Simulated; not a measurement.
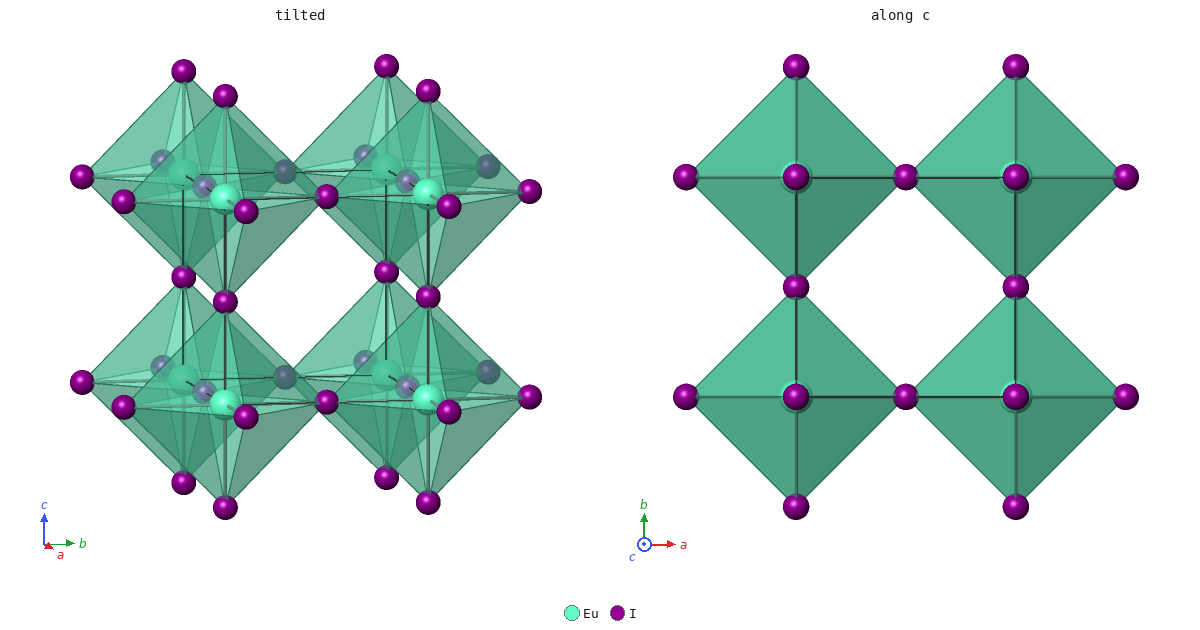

Drawn in the polyhedral manner and seen slightly off an axis and along the c axis. The lines enclose the conventional unit cell; boundary atoms appear with their images. Some neighbours outside the box are added.

EuI₃, ReO₃ type, space group Pm-3m (No. 221), a = 6.247 Å, b = 6.247 Å, c = 6.247 Å, α = 90.00°, β = 90.00°, γ = 90.00°. Starting structure: a structure type filled with these elements by a generator (whether the compound takes this form wasn't checked). Earlier steps of the study, as a rule a relaxation of our own, may have changed the cell and positions, so they can lie some per cent off the listed ones. An electronic-structure calculation with the program was run on it.

This one geometry was computed with an electronic-structure code (DFT, plane waves, PAW) at three levels of theory: PBEsol, PBE and LDA.

> Which level gives the highest pressure at this volume, and what does that say about its equilibrium volume?

Highest: PBE (0.0 GPa), which points to the largest equilibrium volume. Lowest, with the smallest volume: LDA (-1.7 GPa). Levels within 0.5 GPa of each other can't be told apart.

> How does the band gap change with the level of theory?

All levels give a metal.

> Collect the results in a table.

| level | cutoff (eV) | k-mesh of the run's cell | gap (eV) | pressure (GPa) | absolute moment (μB/atom) |
| --- | --- | --- | --- | --- | --- |
| PBEsol | 420 | 6×6×6 | metal | -0.9 | 1.81 |
| PBE | 420 | 6×6×6 | metal | 0.0 | 1.81 |
| LDA | 420 | 6×6×6 | metal | -1.7 | 1.80 |

Gaps are taken on the k-mesh, the band path or extra points of each run.

Wall-clock times with 4 atoms in the input: PBEsol single point, 18 s; LDA single point, 23 s; PBE single point, 86 s. They ran on 2 threads of Arm Neoverse V1. Launch command: `dft run input.yaml --threads 2 --pin off --max-ram 2662MiB --backend cpu --events-out ev --progress --plain --runs-dir out`. The times give a sense of scale, and aren't a controlled comparison. The hosts were shared with other jobs. The program was a development build.
